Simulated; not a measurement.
# Band gap in an electric field: 1T-MgF₂ bilayer, AA

Runs of 1T-MgF₂ bilayer, AA, by PBE; each point is a run of its own.

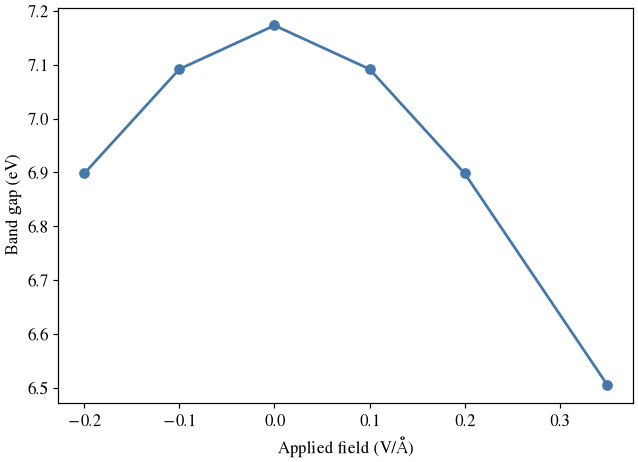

Without a field the gap is 7.17 eV; at 0.35 V/Å it is 6.51 eV.

Unless a measurement is named, the values are calculated.

Wall times in the study that this comes from, which may hold more runs than are used here (PBE-D3(BJ), MgF2, 6 atoms, k-mesh 18×18×1, cutoff 420 eV), all on 2 threads of Intel Xeon Platinum 8375C at 2.90GHz (Ice Lake), shared host:

| run | runs | wall time |
| --- | --- | --- |
| SCF, bands and DOS | 2 | 27 to 30 s each |
| SCF and bands | 4 | 13 s each |
